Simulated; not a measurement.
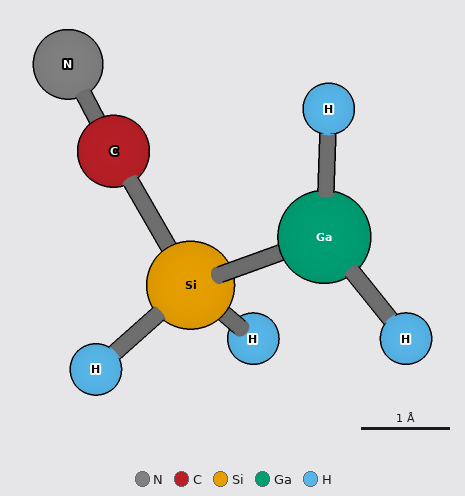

The structure as given in the input (ball-and-stick view, seen at a tilt). Sticks mark near contacts. Bond lengths as drawn: C–N 1.18 Å, C–Si 1.87 Å, Ga–H 1.58 to 1.59 Å, Ga–Si 2.45 Å and H–Si 1.51 Å.

Nudged elastic band of CH$_{4}$GaNSi

- system: CH$_{4}$GaNSi, SMILES N#C[SiH2][GaH2]
- method: RKS revPBE/def2-SVP

One setting was made poor on purpose. It belongs to a series of runs on one base structure; here: band between the two ends.

### Input file
```yaml
crystal:
  periodic: [false, false, false]
  atoms:
    - { symbol: "N", position_ang: [2.017131, -0.844556, 2.137839] }
    - { symbol: C, position_ang: [1.406681, -0.201951, 1.362915] }
    - { symbol: Si, position_ang: [0.398573, 0.745444, 0.100378] }
    - { symbol: Ga, position_ang: [-1.293586, -0.679826, -0.949136] }
    - { symbol: H, position_ang: [1.382313, 1.302423, -0.895351] }
    - { symbol: H, position_ang: [-0.227506, 1.902477, 0.836352] }
    - { symbol: H, position_ang: [-2.133855, -0.066464, -2.147636] }
    - { symbol: H, position_ang: [-1.549741, -2.157547, -0.44536] }
basis:
  gaussian: { orbitals: def2-SVP }
hamiltonian:
  xc: revpbe
neb:
  order_check: false
  images: 3
  f_tol: 0.05
  max_iterations: 60
  initial_path: idpp
  climbing: true
  final_atoms:
    - { symbol: "N", position_ang: [1.4612953, -0.71934533, 2.43723735] }
    - { symbol: C, position_ang: [1.13154169, -0.11368586, 1.48245438] }
    - { symbol: Si, position_ang: [0.51865031, 0.77138062, -0.05482919] }
    - { symbol: Ga, position_ang: [-1.25638407, -0.6816716, -0.92562298] }
    - { symbol: H, position_ang: [1.70946552, 0.92512426, -0.96279397] }
    - { symbol: H, position_ang: [0.06800026, 2.13375609, 0.39780667] }
    - { symbol: H, position_ang: [-2.7707596, -0.37189145, -0.5756904] }
    - { symbol: H, position_ang: [-0.8617994, -1.94366672, -1.79856084] }
```

Machine: 2 threads of Intel Xeon (Sapphire Rapids), 16 GiB of memory available, shared host.

Command:
```bash
dft run input.yaml --threads 2 --pin off --max-ram 3072MiB --backend cpu --events-out ev --progress --plain --runs-dir out
```

### Output
```
Engine: dft, x86_64-unknown-linux-gnu
Functional definition: revPBE
  parameter kappa = 1.245
  parameter beta = 0.06672455060314922
  exchange = pbe_x(kappa = kappa, mu = beta*pi^2/3)
  correlation = pbe_c(beta = beta)
1113 factors; their error is unknown
mean field evaluation 1: about -62824.4494 eV, gradient 4.9e1 eV
mean field evaluation 2: about -62733.0187 eV, gradient 1.4e2 eV
mean field evaluation 4: about -62828.2864 eV, gradient 1.9e1 eV
mean field evaluation 8: about -62829.6345 eV, gradient 5.0e-1 eV
mean field evaluation 16: about -62829.5644 eV, gradient 2.7e-4 eV
mean field -62829.56443189 eV, -2308.9439054635 hartree, gradient 5.1e-5 eV, S^2 0.000000; 0 other end points of the search recorded, 0 dependent functions left out
the calculation of the forces begins
reference -62829.56448102 eV, -2308.9439072689 hartree; 31, 31 occupied and 67, 67 virtual orbitals, 1113 factors
1113 factors; their error is unknown
mean field evaluation 32: about -62829.5581 eV, gradient 1.4e-2 eV
mean field -62829.55812905 eV, -2308.9436738385 hartree, gradient 1.1e-5 eV, S^2 0.000000; 0 other end points of the search recorded, 0 dependent functions left out
the calculation of the forces begins
reference -62829.55817818 eV, -2308.9436756440 hartree; 31, 31 occupied and 67, 67 virtual orbitals, 1113 factors
NEB end point (image 0): max|allowed force component| = 8.262e-3 eV/Å (the criterion of neb.relax_end_points is 1.000e-2)
NEB end point (image 4): max|allowed force component| = 1.193e-2 eV/Å (the criterion of neb.relax_end_points is 1.000e-2)
1113 factors; their error is unknown
mean field -62829.49903621 eV, -2308.9415022168 hartree, gradient 4.2e-5 eV, S^2 0.000000; 0 other end points of the search recorded, 0 dependent functions left out
the calculation of the forces begins
reference -62829.49908505 eV, -2308.9415040117 hartree; 31, 31 occupied and 67, 67 virtual orbitals, 1113 factors
1113 factors; their error is unknown
mean field evaluation 64: about -62829.5258 eV, gradient 1.2e0 eV
mean field -62829.45811818 eV, -2308.9399985070 hartree, gradient 5.2e-5 eV, S^2 0.000000; 0 other end points of the search recorded, 0 dependent functions left out
the calculation of the forces begins
reference -62829.45816703 eV, -2308.9400003021 hartree; 31, 31 occupied and 67, 67 virtual orbitals, 1113 factors
1113 factors; their error is unknown
mean field -62829.49319839 eV, -2308.9412876809 hartree, gradient 4.9e-5 eV, S^2 0.000000; 0 other end points of the search recorded, 0 dependent functions left out
the calculation of the forces begins
reference -62829.49324709 eV, -2308.9412894705 hartree; 31, 31 occupied and 67, 67 virtual orbitals, 1113 factors
NEB iter   1: max|band force component| = 8.776e-1 eV/Å  barrier→ = 0.1063 eV  barrier← = 0.1000 eV  Δτ_max = 0.1663 Å  (140 SCF iters)
these checks for a lower state are left out or cut short: starts, cluster_reference, orbital_swaps, neighbouring_geometries, increment
1113 factors; their error is unknown
mean field evaluation 96: about -62829.5937 eV, gradient 6.0e0 eV
mean field -62829.55767080 eV, -2308.9436569982 hartree, gradient 2.6e-5 eV, S^2 0.000000; 0 other end points of the search recorded, 0 dependent functions left out
the calculation of the forces begins
reference -62829.55771969 eV, -2308.9436587947 hartree; 31, 31 occupied and 67, 67 virtual orbitals, 1113 factors
these checks for a lower state are left out or cut short: starts, cluster_reference, orbital_swaps, neighbouring_geometries, increment
1113 factors; their error is unknown
mean field -62829.55037569 eV, -2308.9433889077 hartree, gradient 8.9e-6 eV, S^2 0.000000; 0 other end points of the search recorded, 0 dependent functions left out
the calculation of the forces begins
reference -62829.55042452 eV, -2308.9433907023 hartree; 31, 31 occupied and 67, 67 virtual orbitals, 1113 factors
these checks for a lower state are left out or cut short: starts, cluster_reference, orbital_swaps, neighbouring_geometries, increment
1113 factors; their error is unknown
mean field -62829.55232013 eV, -2308.9434603645 hartree, gradient 9.8e-6 eV, S^2 0.000000; 0 other end points of the search recorded, 0 dependent functions left out
the calculation of the forces begins
reference -62829.55236916 eV, -2308.9434621664 hartree; 31, 31 occupied and 67, 67 virtual orbitals, 1113 factors
NEB iter   2: max|band force component| = 1.765e-1 eV/Å  barrier→ = 0.0141 eV  barrier← = 0.0078 eV  CI = image 2  Δτ_max = 0.0578 Å  (86 SCF iters)
these checks for a lower state are left out or cut short: starts, cluster_reference, orbital_swaps, neighbouring_geometries, increment
1113 factors; their error is unknown
mean field -62829.56298692 eV, -2308.9438523621 hartree, gradient 1.9e-5 eV, S^2 0.000000; 0 other end points of the search recorded, 0 dependent functions left out
the calculation of the forces begins
reference -62829.56303601 eV, -2308.9438541661 hartree; 31, 31 occupied and 67, 67 virtual orbitals, 1113 factors
these checks for a lower state are left out or cut short: starts, cluster_reference, orbital_swaps, neighbouring_geometries, increment
1113 factors; their error is unknown
mean field evaluation 128: about -62829.5588 eV, gradient 3.2e-4 eV
mean field -62829.55879458 eV, -2308.9436982963 hartree, gradient 1.9e-5 eV, S^2 0.000000; 0 other end points of the search recorded, 0 dependent functions left out
the calculation of the forces begins
reference -62829.55884353 eV, -2308.9437000953 hartree; 31, 31 occupied and 67, 67 virtual orbitals, 1113 factors
these checks for a lower state are left out or cut short: starts, cluster_reference, orbital_swaps, neighbouring_geometries, increment
1113 factors; their error is unknown
mean field -62829.55693757 eV, -2308.9436300523 hartree, gradient 2.0e-5 eV, S^2 0.000000; 0 other end points of the search recorded, 0 dependent functions left out
the calculation of the forces begins
reference -62829.55698677 eV, -2308.9436318604 hartree; 31, 31 occupied and 67, 67 virtual orbitals, 1113 factors
NEB iter   3: max|band force component| = 5.994e-2 eV/Å  barrier→ = 0.0075 eV  barrier← = 0.0012 eV  CI = image 3  Δτ_max = 0.0147 Å  (87 SCF iters)
these checks for a lower state are left out or cut short: starts, cluster_reference, orbital_swaps, neighbouring_geometries, increment
1113 factors; their error is unknown
mean field -62829.56343947 eV, -2308.9438689927 hartree, gradient 2.1e-5 eV, S^2 0.000000; 0 other end points of the search recorded, 0 dependent functions left out
the calculation of the forces begins
reference -62829.56348850 eV, -2308.9438707948 hartree; 31, 31 occupied and 67, 67 virtual orbitals, 1113 factors
these checks for a lower state are left out or cut short: starts, cluster_reference, orbital_swaps, neighbouring_geometries, increment
1113 factors; their error is unknown
mean field -62829.55951647 eV, -2308.9437248254 hartree, gradient 2.0e-5 eV, S^2 0.000000; 0 other end points of the search recorded, 0 dependent functions left out
the calculation of the forces begins
reference -62829.55956540 eV, -2308.9437266233 hartree; 31, 31 occupied and 67, 67 virtual orbitals, 1113 factors
these checks for a lower state are left out or cut short: starts, cluster_reference, orbital_swaps, neighbouring_geometries, increment
1113 factors; their error is unknown
mean field -62829.55738226 eV, -2308.9436463947 hartree, gradient 2.0e-5 eV, S^2 0.000000; 0 other end points of the search recorded, 0 dependent functions left out
the calculation of the forces begins
reference -62829.55743143 eV, -2308.9436482013 hartree; 31, 31 occupied and 67, 67 virtual orbitals, 1113 factors
1113 factors; their error is unknown
mean field evaluation 160: about -62829.5634 eV, gradient 2.1e-5 eV
mean field -62829.56343947 eV, -2308.9438689927 hartree, gradient 2.1e-5 eV, S^2 0.000000; 1 other end points of the search recorded, 0 dependent functions left out
the calculation of the forces begins
reference -62829.56348850 eV, -2308.9438707948 hartree; 31, 31 occupied and 67, 67 virtual orbitals, 1113 factors
1113 factors; their error is unknown
mean field evaluation 192: about -62829.6269 eV, gradient 2.4e-2 eV
mean field -62829.55951647 eV, -2308.9437248254 hartree, gradient 2.0e-5 eV, S^2 0.000000; 1 other end points of the search recorded, 0 dependent functions left out
the calculation of the forces begins
reference -62829.55956540 eV, -2308.9437266233 hartree; 31, 31 occupied and 67, 67 virtual orbitals, 1113 factors
1113 factors; their error is unknown
mean field -62829.55738226 eV, -2308.9436463947 hartree, gradient 2.0e-5 eV, S^2 0.000000; 1 other end points of the search recorded, 0 dependent functions left out
the calculation of the forces begins
reference -62829.55743143 eV, -2308.9436482013 hartree; 31, 31 occupied and 67, 67 virtual orbitals, 1113 factors
NEB iter   4: max|band force component| = 2.947e-2 eV/Å  barrier→ = 0.0070 eV  barrier← = 0.0007 eV  CI = image 3  Δτ_max = 0.0000 Å  (175 SCF iters)
```

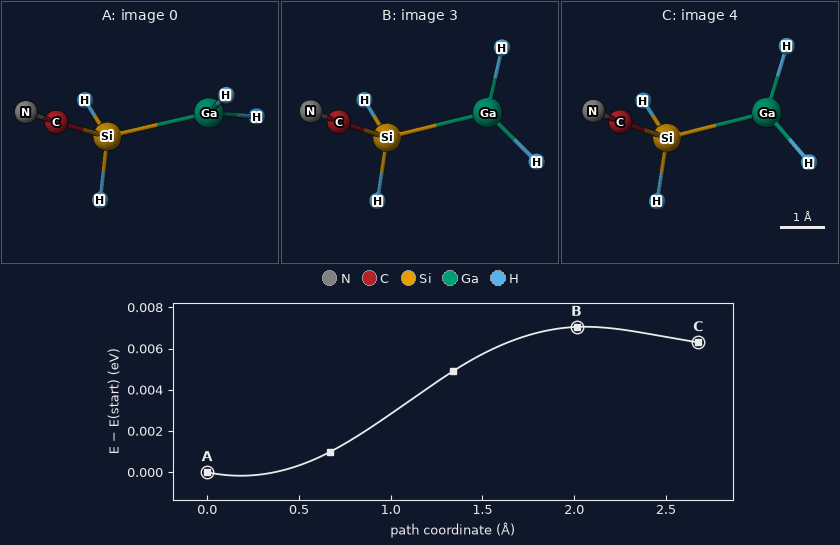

Images of the last band (counted from 0; ball-and-stick, seen at a tilt) above the energy along the path; the line is a cubic interpolation that uses the forces. The highest image is number 3, 0.007 eV above the start and 0.001 eV above the end (the climbing image); the end lies 0.006 eV above the start. The path is 2.68 Å long. The band converged in 4 iterations.

```
Total energy: -62829.55743143 eV, -2308.9436482013 hartree
Atom 0 at     1.183627    -0.500532     2.683861 Å, force    -0.004192     0.000650     0.000663 eV/Å
Atom 1 at     0.962420     0.004865     1.643435 Å, force     0.010788    -0.010986     0.010258 eV/Å
Atom 2 at     0.529539     0.733848    -0.028415 Å, force    -0.022461     0.006904    -0.016007 eV/Å
Atom 3 at    -1.159378    -0.740824    -1.028499 Å, force    -0.004948     0.011551     0.005533 eV/Å
Atom 4 at     1.813306     0.787876    -0.815313 Å, force    -0.000270    -0.004034    -0.001799 eV/Å
Atom 5 at     0.062607     2.140271     0.232442 Å, force     0.008362     0.000451     0.001684 eV/Å
Atom 6 at    -2.592136    -0.165603    -1.391267 Å, force     0.003904    -0.005382    -0.002586 eV/Å
Atom 7 at    -0.799975    -2.259902    -1.296245 Å, force     0.008817     0.000847     0.002253 eV/Å
Dipole moment:    -0.260859     0.179388    -0.694262 e Å
this run last wrote the band of iteration 4 to [file]
```

### The last band as extended XYZ (Å, eV, eV/Å)
```
8
Properties=species:S:1:pos:R:3:forces:R:3 image=0 energy=-62829.56443
N     2.0171   -0.8446    2.1378   -0.0032   0.0026   0.0053
C     1.4067   -0.2020    1.3629    0.0081  -0.0083  -0.0015
Si    0.3986    0.7454    0.1004   -0.0076   0.0042  -0.0029
Ga   -1.2936   -0.6798   -0.9491    0.0013   0.0001  -0.0011
H     1.3823    1.3024   -0.8954    0.0015   0.0012  -0.0017
H    -0.2275    1.9025    0.8364    0.0007   0.0007   0.0008
H    -2.1339   -0.0665   -2.1476   -0.0011   0.0000   0.0015
H    -1.5497   -2.1575   -0.4454    0.0003  -0.0005  -0.0004
8
Properties=species:S:1:pos:R:3:forces:R:3 image=1 energy=-62829.56344
N     1.7742   -0.7350    2.3716   -0.0011   0.0052   0.0036
C     1.2766   -0.1379    1.4872    0.0128  -0.0171   0.0042
Si    0.4302    0.7378    0.0650   -0.0244   0.0110  -0.0091
Ga   -1.2537   -0.7012   -0.9819   -0.0060   0.0007   0.0003
H     1.5165    1.1168   -0.9093    0.0010  -0.0003  -0.0017
H    -0.1540    2.0050    0.6321    0.0061  -0.0007   0.0021
H    -2.3205   -0.0232   -1.9421    0.0086  -0.0018  -0.0012
H    -1.2693   -2.2623   -0.7226    0.0031   0.0029   0.0018
8
Properties=species:S:1:pos:R:3:forces:R:3 image=2 energy=-62829.55952
N     1.4924   -0.6233    2.5550   -0.0023   0.0050   0.0033
C     1.1253   -0.0702    1.5825    0.0135  -0.0218   0.0083
Si    0.4725    0.7362    0.0232   -0.0299   0.0135  -0.0150
Ga   -1.2087   -0.7202   -1.0110   -0.0072   0.0078   0.0031
H     1.6625    0.9447   -0.8788    0.0006  -0.0013  -0.0034
H    -0.0559    2.0849    0.4321    0.0098   0.0001   0.0037
H    -2.4824   -0.0616   -1.6910    0.0098  -0.0069  -0.0039
H    -1.0057   -2.2904   -1.0121    0.0056   0.0037   0.0039
8
Properties=species:S:1:pos:R:3:forces:R:3 image=3 energy=-62829.55738
N     1.1836   -0.5005    2.6839   -0.0042   0.0006   0.0007
C     0.9624    0.0049    1.6434    0.0108  -0.0110   0.0103
Si    0.5295    0.7338   -0.0284   -0.0225   0.0069  -0.0160
Ga   -1.1594   -0.7408   -1.0285   -0.0049   0.0116   0.0055
H     1.8133    0.7879   -0.8153   -0.0003  -0.0040  -0.0018
H     0.0626    2.1403    0.2324    0.0084   0.0005   0.0017
H    -2.5921   -0.1656   -1.3913    0.0039  -0.0054  -0.0026
H    -0.8000   -2.2599   -1.2962    0.0088   0.0008   0.0023
8
Properties=species:S:1:pos:R:3:forces:R:3 image=4 energy=-62829.55813
N     1.0117   -0.4290    2.7176   -0.0038  -0.0090   0.0011
C     0.8729    0.0512    1.6512    0.0099   0.0097  -0.0021
Si    0.5636    0.7381   -0.0678   -0.0119  -0.0025   0.0013
Ga   -1.1296   -0.7580   -1.0244    0.0001   0.0003   0.0065
H     1.8905    0.7245   -0.7785    0.0010  -0.0032   0.0019
H     0.1245    2.1645    0.1238    0.0008   0.0034  -0.0048
H    -2.6604   -0.3508   -0.9727    0.0014   0.0009  -0.0011
H    -0.6732   -2.1406   -1.6492    0.0026   0.0004  -0.0028
```

### Key numbers

| quantity | value |
| --- | --- |
| outcome | converged |
| highest image above the start | 0.007 eV |
| highest image above the end | 0.001 eV |
| wall time | 16 s (CPU time 31 s) |
| peak memory | 0.15 GiB |

### Remarks

A deliberately poor setting: few images. Whether the highest image is a saddle point, and of what order, was not checked.
